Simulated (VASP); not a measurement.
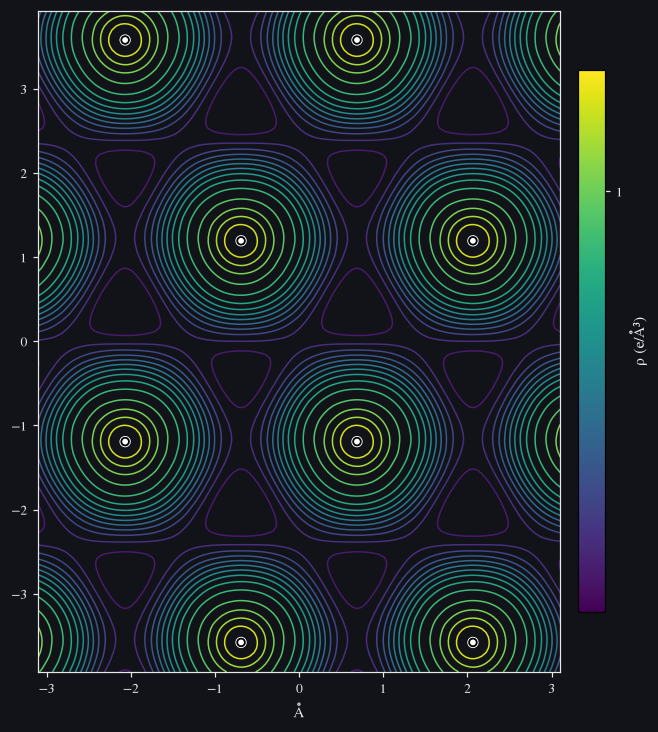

The picture shows: Re. Valence electron density on the (001) plane of the conventional cell. Circles mark the nuclei in the plane (Re).

Space group P6₃/mmc; a generated structure, not necessarily the stable one.

Theory: Kohn-Sham DFT of a periodic cell, r2SCAN with rVV10, VASP PAW PBE potentials, recommended in VASP 6.6.1.

Core electrons are frozen (PAW), and the valence fields are smoothed inside the atomic spheres.

```
CELL_PARAMETERS angstrom
2.75498 0.00000 0.00000
-1.37749 2.38588 0.00000
0.00000 0.00000 4.45815
ATOMIC_POSITIONS crystal
Re 0.33333 0.66667 0.25000
Re 0.66667 0.33333 0.75000
```

**Read the bonding off the picture.**

- The plane passes through Re nuclei.
- Re–Re (2.75 Å): ρ is about 0.4 e/Å³ halfway.
- Between the atoms the lowest density in this plane is 0.34 e/Å³.

The VASP run behind this (2 atoms in its input) took 2.4 min (wall time) on one MPI rank of Intel Xeon 6975P-C (Granite Rapids). The command was `mpirun -np 1 vasp_std > vasp.out`. The host was shared with other jobs, which can slow a run.
